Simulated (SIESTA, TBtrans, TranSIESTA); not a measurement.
# Green-function transport: ethenedithiolate between two Cu chains, part 2 of 5

Aim: the current through ethenedithiolate between two Cu chains as the bias grows, with the potential solved under bias. The current runs along the third cell vector; the first and last atoms are layers of the leads.

SIESTA 5.4.2, TranSIESTA 5.4.2 and TBtrans 5.4.2; PBE, numerical atomic orbitals (SZP), PseudoDojo norm-conserving files converted to PSML; Green functions with half-infinite leads (the session's first sound run).

So far. Step 2 (The electrode): SIESTA lists orbital radii in bohr. The longest on the lead's atoms, 6.29 bohr, is 3.33 Å, so two such orbitals overlap up to 6.66 Å; the nearest atoms of layers two apart are 11.50 Å apart. The projectors of the pseudopotentials let the Hamiltonian reach a little farther than the overlap.

In doubt: a PseudoDojo file used here is known to give poor structures and forces, which bears on pressures, cells, forces and phonons.

### Step 3. Self-consistent junction, 0 V

This step: PBE, numerical atomic orbitals (SZP), PseudoDojo norm-conserving files converted to PSML; open system by non-equilibrium Green functions (TranSIESTA 5.4.2).

Now the junction itself. A periodic cycle gives a start, then the density is found from Green functions with open boundaries, summed on a complex contour that starts below the deepest valence shell.

Input file DEV.fdf:

```
SystemLabel DEV
NumberOfAtoms 18
NumberOfSpecies 4
%block ChemicalSpeciesLabel
  1 29 Cu
  2 16 S
  3 1 H
  4 6 C
%endblock ChemicalSpeciesLabel
LatticeConstant 1.0 Ang
%block LatticeVectors
  9.394686 0.000000 0.000000
  0.000000 9.000000 0.000000
  0.000000 0.000000 33.055357
%endblock LatticeVectors
AtomicCoordinatesFormat Ang
%block AtomicCoordinatesAndAtomicSpecies
  4.697343 4.500000 1.150000 1
  4.697343 4.500000 3.450000 1
  4.697343 4.500000 5.750000 1
  4.697343 4.500000 8.050000 1
  4.697343 4.500000 10.350000 1
  4.697343 4.500000 12.650000 1
  3.579058 4.500004 14.671272 2
  6.144686 4.500004 15.992797 3
  4.056145 4.500004 16.335130 4
  5.338542 4.500003 16.720227 4
  3.250001 4.500004 17.062561 3
  5.815628 4.500004 18.384086 2
  4.697343 4.500000 20.405357 1
  4.697343 4.500000 22.705357 1
  4.697343 4.500000 25.005357 1
  4.697343 4.500000 27.305357 1
  4.697343 4.500000 29.605357 1
  4.697343 4.500000 31.905357 1
%endblock AtomicCoordinatesAndAtomicSpecies
XC.Functional GGA
XC.Authors PBE
PAO.BasisSize SZP
PAO.EnergyShift 0.01 Ry
PAO.SplitNorm 0.15
Mesh.Cutoff 300 Ry
ElectronicTemperature 300 K
Spin non-polarized
MaxSCFIterations 200
SCF.MustConverge true
SCF.DM.Tolerance 0.002
SCF.H.Tolerance 0.03 eV
TS.SCF.DM.Tolerance 0.0001
TS.SCF.H.Tolerance 2.205e-04 Ry
SCF.Mixer.Method Pulay
SCF.Mixer.Weight 0.1
SCF.Mixer.History 10
WriteMullikenPop 1
%block kgrid.MonkhorstPack
  1 0 0 0.0
  0 1 0 0.0
  0 0 5 0.0
%endblock kgrid.MonkhorstPack
%block TS.Elecs
  Left
  Right
%endblock TS.Elecs
%block TS.Elec.Left
  HS ELEC.TSHS
  DM-init bulk
  chemical-potential Left
  semi-inf-direction -A3
  electrode-position 1
  bulk true
  Eta 0.0001 eV
  Out-of-core true
  tbt.Out-of-core false
%endblock TS.Elec.Left
%block TS.Elec.Right
  HS ELEC.TSHS
  DM-init bulk
  chemical-potential Right
  semi-inf-direction +A3
  electrode-position end -1
  bulk true
  Eta 0.0001 eV
  Out-of-core true
  tbt.Out-of-core false
%endblock TS.Elec.Right
%block TS.ChemPots
  Left
  Right
%endblock TS.ChemPots
%block TS.ChemPot.Left
  mu V/2
  contour.eq
    begin
      C-Left
      T-Left
    end
%endblock TS.ChemPot.Left
%block TS.Contour.C-Left
  part circle
  from -130.0 eV + V/2 to -10 kT + V/2
  points 40
  method g-legendre
%endblock TS.Contour.C-Left
%block TS.Contour.T-Left
  part tail
  from prev to inf
  points 10
  method g-fermi
%endblock TS.Contour.T-Left
%block TS.ChemPot.Right
  mu -V/2
  contour.eq
    begin
      C-Right
      T-Right
    end
%endblock TS.ChemPot.Right
%block TS.Contour.C-Right
  part circle
  from -130.0 eV - V/2 to -10 kT - V/2
  points 40
  method g-legendre
%endblock TS.Contour.C-Right
%block TS.Contour.T-Right
  part tail
  from prev to inf
  points 10
  method g-fermi
%endblock TS.Contour.T-Right
TS.Elecs.Neglect.Principal true
TS.Contours.Eq.Pole 2.5 eV
%block TS.Contours.nEq
  neq
%endblock TS.Contours.nEq
%block TS.Contour.nEq.neq
  part line
  from -|V|/2 - 5 kT to |V|/2 + 5 kT
  delta 0.02 eV
  method mid-rule
%endblock TS.Contour.nEq.neq
SaveElectrostaticPotential true
DM.UseSaveDM true
SolutionMethod transiesta
TS.Voltage 0 eV
TS.SCF.dQ.Converge false
TS.Contours.nEq.Eta 0.005 eV
```

Started as:

```bash
$ OMP_NUM_THREADS=1 mpirun -n 2 siesta DEV.fdf > main.scf0.out
```

Log:

```text
[set-up: chosen lines alone; mixer, timer, moment and ruler lines and repeats of a warning are left out throughout]
                           *  WELCOME TO SIESTA  *
reinit: Reading from file DEV.fdf
reinit: System Label: DEV
Semicore shell(s) with  8 electrons included in the valence for Cu
# WARNING: This information might be incomplete!
siesta: System type = chain
initatomlists: Number of atoms, orbitals, and projectors:     18   200   278
redata: Spin configuration                          = none
redata: Mesh Cutoff                                 =   300.0000 Ry
redata: Max. number of SCF Iter                     =      200
Total number of electrons:   250.000000
siesta: k-grid: Number of k-points = 3
ts: Voltage                                         =    0.0000 Volts
ts: Electronic temperature                          =  300.000000 K
ts: Solution method                                 =    BTD
ts:           >> Electrodes <<
ts: >> Left
ts:   Semi-infinite direction for electrode         = negative wrt. E3
ts:   Chemical shift                                =    0.000000 eV
ts:   Electronic temperature                        =  300.000000 K
ts:   Bulk H, S in electrode region                 =    T
ts: >> Right
ts:   Semi-infinite direction for electrode         = positive wrt. E3
ts:   Chemical shift                                =    0.000000 eV
ts:   Electronic temperature                        =  300.000000 K
ts:   Bulk H, S in electrode region                 =    T
ts:            >> Residual contour <<
ts:    Number of poles                              =   16
ts:          >> Equilibrium contour <<
 Left principal cell is perfect!
 Right principal cell is perfect!
Attempting to read DM, EDM from TSDE file... Failed...
Attempting to read DM from file... Failed...
transiesta: Initialization run using siesta
InitMesh: MESH = 100 x 96 x 360 = 3456000
InitMesh: Mesh cutoff (required, used) =   300.000   313.139 Ry
[...]
iscf     Eharris(eV)        E_KS(eV)     FreeEng(eV)     dDmax    Ef(eV) dHmax(eV)
   scf:    1   -59486.245571   -61723.180991   -61723.511485  1.175929  2.186562103.281728
   scf:    2   -51098.225377   -59190.119525   -59190.191208  1.792189  2.128281406.355515
   scf:    3   -63010.615112   -62792.342452   -62792.456558  1.983386 -2.331924 20.879111
   scf:    4   -62737.437489   -62778.545201   -62778.632226  0.335318 -2.071819 32.524586
   scf:    5   -62740.170802   -62764.246884   -62764.341704  0.311998 -2.304523 44.827884
   scf:    6   -62703.016701   -62786.094704   -62786.211992  0.551887 -2.553313 18.392679
   scf:    7   -62791.543196   -62788.871342   -62788.992563  0.018495 -2.566628 16.970808
   scf:    8   -62794.652900   -62791.896567   -62792.021694  0.023971 -2.552868 15.068591
   scf:    9   -62789.025388   -62805.118236   -62805.186988  0.374709 -2.828879 12.302411
   scf:   10   -62803.873126   -62804.868517   -62804.904720  0.037312 -2.902220 11.727887
   scf:   11   -62809.146604   -62807.790322   -62807.868362  0.138288 -2.909163  6.177132
   scf:   12   -62805.119486   -62807.222543   -62807.320430  0.167195 -2.921645  5.323603
   scf:   13   -62808.494926   -62808.306792   -62808.411454  0.146317 -2.968906  2.071107
   scf:   14   -62808.232949   -62808.393762   -62808.487836  0.083625 -3.030423  2.140297
   scf:   15   -62806.903168   -62808.226856   -62808.292759  0.105801 -3.069763  3.507699
   scf:   16   -62807.937911   -62808.094394   -62808.157897  0.012731 -3.100583  3.543494
   scf:   17   -62808.807107   -62808.566630   -62808.642583  0.049571 -3.080839  1.300154
   scf:   18   -62808.645763   -62808.613462   -62808.692317  0.010775 -3.072418  0.742659
   scf:   19   -62808.627941   -62808.622340   -62808.701953  0.003522 -3.053834  0.585153
   scf:   20   -62808.629751   -62808.626276   -62808.706385  0.001958 -3.053429  0.480195
   scf:   21   -62808.632768   -62808.632896   -62808.715047  0.008070 -3.042425  0.093283
   scf:   22   -62808.631655   -62808.632649   -62808.715309  0.003039 -3.043303  0.048892
   scf:   23   -62808.633437   -62808.633176   -62808.715431  0.001108 -3.044915  0.034929
   scf:   24   -62808.632766   -62808.633021   -62808.715448  0.000997 -3.045606  0.023173
SCF Convergence by DM+H criterion
max |DM_out - DM_in|         :     0.0009972378
max |H_out - H_in|      (eV) :     0.0231726857
SCF cycle converged after 24 iterations
[...]
*  WELCOME TO TRANSIESTA  *
[...]
transiesta: Initializing bulk DM in electrodes.
[...]
transiesta: Charge distribution, target =    250.00000
Total charge                  [Q]  :    249.79645
Device                        [D]  :     97.41893
Left                          [E1] :    75.64440
Left                 / device [C1] :     0.36656
Right                         [E2] :    75.64440
Right                / device [C2] :     0.36657
Other                         [O]  :      0.35560
Excess charge                [dQ]  : -2.03547E-01
[... further lines left out ...]
ts-q:    97.038    75.644     0.426    75.644     0.427 -0.465E+00
ts-scf:    7   -74596.987980   -74600.372707   -74600.372707  0.132161 -3.045606  3.822731
ts-q:    97.094    75.644     0.426    75.644     0.426 -0.409E+00
ts-scf:    8   -74601.017173   -74600.674603   -74600.674603  0.013643 -3.045606  3.378052
ts-q:    97.475    75.644     0.425    75.644     0.424 -0.314E-01
ts-scf:    9   -74603.348029   -74602.202016   -74602.202016  0.098129 -3.045606  0.350056
ts-q:    97.536    75.644     0.424    75.644     0.424  0.291E-01
ts-scf:   10   -74602.530965   -74602.379408   -74602.379408  0.015954 -3.045606  0.273165
ts-q:    97.663    75.644     0.424    75.644     0.424  0.155E+00
ts-scf:   11   -74602.998831   -74602.744283   -74602.744283  0.030909 -3.045606  1.170619
ts-q:    97.625    75.644     0.424    75.644     0.424  0.117E+00
ts-scf:   12   -74602.563022   -74602.645693   -74602.645693  0.009528 -3.045606  0.872697
ts-q:    97.447    75.644     0.424    75.644     0.424 -0.607E-01
ts-scf:   13   -74601.461574   -74602.086320   -74602.086320  0.046950 -3.045606  0.572342
ts-q:    97.489    75.644     0.424    75.644     0.424 -0.182E-01
ts-scf:   14   -74602.376305   -74602.236864   -74602.236864  0.011068 -3.045606  0.228491
ts-q:    97.513    75.644     0.424    75.644     0.424  0.532E-02
ts-scf:   15   -74602.389608   -74602.316496   -74602.316496  0.006460 -3.045606  0.032560
ts-q:    97.514    75.644     0.424    75.644     0.424  0.642E-02
ts-scf:   16   -74602.324445   -74602.320595   -74602.320595  0.000275 -3.045606  0.023794
ts-q:    97.517    75.644     0.424    75.644     0.424  0.903E-02
ts-scf:   17   -74602.337196   -74602.329204   -74602.329204  0.000693 -3.045606  0.002491
ts-q:    97.517    75.644     0.424    75.644     0.424  0.936E-02
ts-scf:   18   -74602.332329   -74602.330805   -74602.330805  0.000091 -3.045606  0.000349
SCF Convergence by DM+H criterion
max |DM_out - DM_in|         :     0.0000908331
max |H_out - H_in|      (eV) :     0.0003494724
     Q(TS) - Q(dev)          :     0.0093627385
SCF cycle converged after 18 iterations
[...]
siesta: E_KS(eV) =           -62810.6484
[...]
Max    3.358732    constrained
[...]
Max    3.358732    constrained
[...]
transiesta: Charge distribution, target =    250.00000
Total charge                  [Q]  :    250.00936
Device                        [D]  :     97.51703
Left                          [E1] :    75.64440
Left                 / device [C1] :     0.42397
Right                         [E2] :    75.64440
Right                / device [C2] :     0.42397
Other                         [O]  :      0.35560
Excess charge                [dQ]  :  9.36274E-03
[...]
siesta: Final energy (eV):
siesta:  Band Struct. =   -8580.826161
siesta:       Kinetic =   29086.721284
siesta:       Hartree =   54679.878553
siesta:         Edftu =       0.000000
siesta:       Eso     =       0.000000
siesta:    Ext. field =       0.000000
siesta:         Exch. =   -7540.710656
siesta:         Corr. =    -397.292815
siesta:     Bulk bias =       0.000000
siesta:   Exch.-corr. =   -7938.003470
siesta:  Ion-electron = -138821.121483
siesta:       Ion-ion =     181.876765
siesta:       Ekinion =       0.000000
siesta: D3 dispersion =       0.000000
siesta:         Total =  -62810.648351
ts:         E-dN  =       0.000000
ts:     Band Stru =   -3012.803501
ts:       Kinetic =    9988.291391
ts:      Ion-elec = -131514.374045
ts:         Total =  -74602.330805
siesta:         Fermi =      -3.045606
siesta: Atomic forces (eV/Ang):
siesta:      1   -0.000006    0.000000    0.003345
siesta:      2   -0.000065    0.000000    0.020729
siesta:      3   -0.008956    0.000000    0.249755
siesta:      4    0.069608   -0.000000   -0.669973
siesta:      5   -0.151402    0.000000    0.018342
siesta:      6   -0.289774    0.000002    0.718591
siesta:      7   -0.734523   -0.000000   -2.558161
siesta:      8    1.940113    0.000000   -1.944732
siesta:      9   -1.405862   -0.000002   -3.358669
siesta:     10    1.405844   -0.000002    3.358732
siesta:     11   -1.940090    0.000000    1.944706
siesta:     12    0.734507   -0.000001    2.558151
siesta:     13    0.289783    0.000002   -0.718584
siesta:     14    0.151404    0.000000   -0.018343
siesta:     15   -0.069608   -0.000000    0.669966
siesta:     16    0.008956    0.000000   -0.249759
siesta:     17    0.000065    0.000000   -0.020740
siesta:     18    0.000006    0.000000   -0.003355
siesta: ----------------------------------------
siesta:    Tot   -0.000000   -0.000000    0.000000
[...]
WARNING: BASIS_ENTHALPY and BASIS_HARRIS_ENTHALPY files are deprecated. They will be removed in future releases.
[...]
Mulliken Atomic Populations:
Atom #   charge [q] valence [e]  Species
     1     0.000000   19.000000  Cu
     2     0.000000   19.000000  Cu
     3    -0.001337   19.001337  Cu
     4    -0.032847   19.032847  Cu
     5    -0.011387   19.011387  Cu
     6     0.216709   18.783291  Cu
     7    -0.026067    6.026067  S
     8     0.177408    0.822592  H
     9    -0.327165    4.327165  C
    10    -0.327165    4.327165  C
    11     0.177408    0.822592  H
    12    -0.026064    6.026064  S
    13     0.216709   18.783291  Cu
    14    -0.011381   19.011381  Cu
    15    -0.032846   19.032846  Cu
    16    -0.001337   19.001337  Cu
    17    -0.000000   19.000000  Cu
    18     0.000000   19.000000  Cu
--------------------
 Total    -0.009363
[...]
dhscf: Vacuum level (max, mean) =    1.588053    0.334086 eV
[...]
Job completed
Job completed
```

Wall time 51 s (2 MPI ranks of Arm Neoverse V2, shared host); peak memory 0.77 GiB.

Numbers from this step:

```yaml
orbitals: 200
excess_charge_of_the_open_region: 0.00936 e
```

The open region is not held to a fixed charge; it ends 0.0094 electron over neutrality, which is small. The largest force on an atom between the electrode layers and over 3 Å from them is 3.6 eV/Å, so this geometry lies far from its minimum at this level.

### Step 4. Transmission at zero bias

This step: PBE, numerical atomic orbitals (SZP), PseudoDojo norm-conserving files converted to PSML; open system by non-equilibrium Green functions (TBtrans 5.4.2).

T(E) comes from the Green function of the saved Hamiltonian with both leads attached, energy by energy.

Input file TBT.fdf:

```
TS.Voltage 0 eV
%block TBT.k
  1 0 0 0.0
  0 1 0 0.0
  0 0 1 0.0
%endblock TBT.k
%block TBT.Contour.line
  from -2.0125 eV to 2.0125 eV
  delta 0.025 eV
  method mid-rule
%endblock TBT.Contour.line
TBT.T.Bulk true
TBT.DOS.Gf true
TBT.T.Eig 3
TBT.Elecs.Eta 0.0001 eV
TBT.DOS.A true
TBT.Current.Orb true
%include DEV.fdf
```

Started as:

```bash
$ OMP_NUM_THREADS=1 mpirun -n 2 tbtrans TBT.fdf > main.tbt0.out
```

Log:

```text
[set-up: chosen lines alone; mixer, timer, moment and ruler lines and repeats of a warning are left out throughout]
                           *  WELCOME TO TBtrans  *
reinit: Reading from file TBT.fdf
reinit: System Label: DEV
tbt: Number of transport k-points = 1
tbt: Electronic temperature (reference)             =  300.0000 K
tbt: No applied bias
tbt:           >> Electrodes <<
tbt: >> Left
tbt:   Chemical shift                               =    0.000000 eV
tbt:   Electronic temperature                       =  300.000000 K
tbt:   Electrode self-energy imaginary Eta          =  0.1000E-03 eV
tbt: >> Right
tbt:   Chemical shift                               =    0.000000 eV
tbt:   Electronic temperature                       =  300.000000 K
tbt:   Electrode self-energy imaginary Eta          =  0.1000E-03 eV
ts:              >> TBtrans contour <<
 Left principal cell is perfect!
 Right principal cell is perfect!
Region (10): [A]-device
  [ 5 -- 14 ]
  [ 1 -- 4 ]
  [ 5 -- 6 ]
  [ 15 -- 18 ]
  [ 13 -- 14 ]
Region (4): [TRI] device region
tbt: [memory] sum of electrode and sparse: 604.219 kB
tbt: Estimated file size of DEV.TBT.nc: 3.821 MB
[...]
Currents (ensure entire Fermi function window):
Left -> Right, V [V] / I [A]:  0.00000     V /  0.00000     A
Left -> Right, V [V] / P [W]:  0.00000     V /  0.00000     W
```

The job ended after 2 s (2 MPI ranks; peak memory 0.21 GiB).

Numbers from this step:

```yaml
transmission_at_the_fermi_level: 0.01095
open_channels_of_the_lead: 0.9995
conductance: 0.1078 G₀
thermopower: 169.5 μV/K
```

One spin. Table of transmission by energy, zero at the Fermi level:

| energy (eV) | transmission |
| --- | --- |
| -2.000 | 0.316 |
| -1.800 | 0.182 |
| -1.600 | 0.601 |
| -1.575 | 1.27 |
| -1.400 | 0.968 |
| -1.200 | 0.858 |
| -1.000 | 1.10 |
| -0.875 | 1.36 |
| -0.825 | 0.581 |
| -0.800 | 0.538 |
| -0.600 | 0.239 |
| -0.400 | 0.310 |
| -0.200 | 0.397 |
| -0.125 | 0.425 |
| 0.000 | 0.0109 |
| 0.200 | 0.00362 |
| 0.400 | 0.00188 |
| 0.600 | 0.00113 |
| 0.800 | 7.2e-4 |
| 1.000 | 4.6e-4 |
| 1.200 | 2.8e-4 |
| 1.400 | 1.6e-4 |
| 1.600 | 8.3e-5 |
| 1.800 | 3.2e-5 |
| 2.000 | 5.7e-6 |

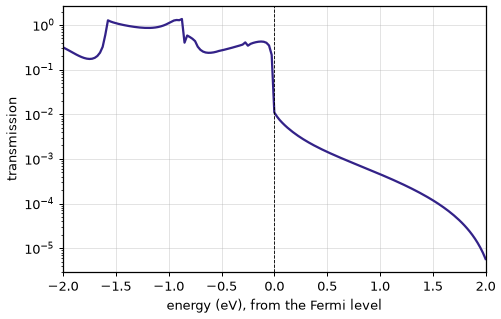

Transmission against energy.

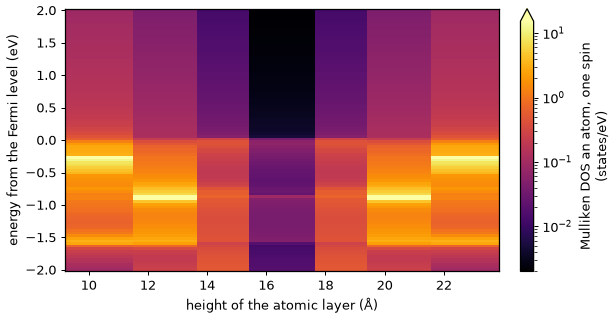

Mulliken DOS an atom, one spin over height of the atomic layer and energy from the Fermi level.

One spin. Table of open channels of the lead by energy, zero at the Fermi level:

| energy (eV) | open channels of the lead |
| --- | --- |
| -2.000 | 1.000 |
| -1.800 | 1.000 |
| -1.600 | 1.00 |
| -1.400 | 3.00 |
| -1.200 | 3.00 |
| -1.000 | 3.00 |
| -0.800 | 4.99 |
| -0.600 | 4.00 |
| -0.400 | 5.98 |
| -0.200 | 4.00 |
| 0.000 | 1.000 |
| 0.200 | 1.000 |
| 0.400 | 1.000 |
| 0.600 | 1.000 |
| 0.800 | 1.000 |
| 1.000 | 1.000 |
| 1.200 | 1.000 |
| 1.400 | 1.000 |
| 1.600 | 1.000 |
| 1.800 | 1.000 |
| 2.000 | 1.000 |

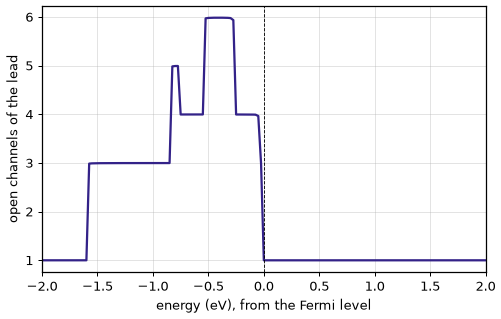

Open channels of the lead, plotted against energy.

Table of eigenchannel transmission by energy, zero at the Fermi level:

| energy (eV) | channel 1 | channel 2 | channel 3 |
| --- | --- | --- | --- |
| -2.000 | 0.316 | 8.4e-13 | 1.2e-14 |
| -1.500 | 0.863 | 0.145 | 0.0870 |
| -1.000 | 0.898 | 0.102 | 0.0981 |
| -0.500 | 0.219 | 0.0264 | 0.0239 |
| 0.000 | 0.0109 | 5.8e-6 | 2.6e-9 |
| 0.500 | 0.00144 | 4.8e-12 | 1.7e-13 |
| 1.000 | 4.6e-4 | 3.1e-13 | 1.1e-13 |
| 1.500 | 1.2e-4 | 3.9e-13 | 3.0e-13 |
| 2.000 | 5.7e-6 | 2.7e-11 | 3.2e-12 |

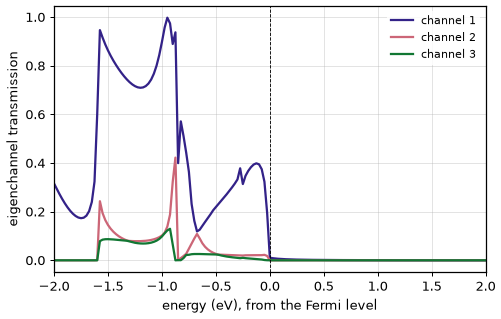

Eigenchannel transmission against energy.

The conductance is 0.108 G0. That is a thermal mean; T at the Fermi level itself gives 0.0109 G0. By hand: With G0 = 2e²/h = 77.48 µS, G = 0.108 × 77.48 µS = 8.35 µS, a resistance of 120 kΩ.

[end of part 2 of 5]

[Logs are printed without paths, hosts, clocks, repeated set-up lines and the standing remarks that a program may print on its own settings, such as how far it seeks lower states.]

[Hosts, paths, dates, database ids (printed as entryN), source tags and the programs' standing remarks are cut or masked in the printed files.]

[The hand estimate by Mott's formula is printed only where it lies within 25 % of the full integral.]
